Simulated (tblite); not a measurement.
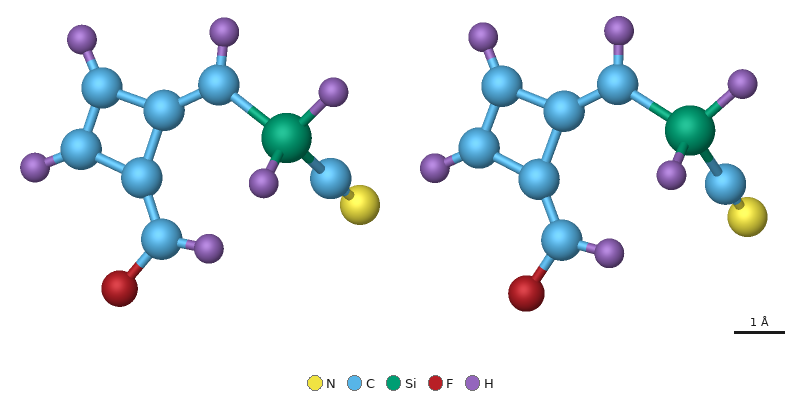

Two geometries of C$_{7}$H$_{6}$FNSi, drawn at one scale. One is the start of a relaxation, the other its converged end. A ball-and-stick model, seen at a tilt.

Level of theory: GFN2-xTB geometry optimisation, gas phase (tblite). 

### Which of the two is the end point?

The right one is the relaxed one. Over 93 geometry steps the energy falls by 8.17 kcal/mol. The atom that moves furthest after the best rigid fit is the N atom (0.37 Å). By element the largest moves are N 0.37 Å, H 0.30 Å, F 0.21 Å, Si 0.20 Å, C 0.18 Å. Near-neighbour distances that change, for instance: C–Si 1.806 → 1.871 Å, C–C 1.446 → 1.494 Å, C–C 1.320 → 1.352 Å, C–F 1.366 → 1.345 Å. Bond angles that change, for instance: F–C–H 122.7° → 112.4°, C–Si–H 113.6° → 106.1°, H–Si–H 106.3° → 112.9°. Cost: 1.2 s on 1 thread of Arm Neoverse N1, with other jobs on the host.
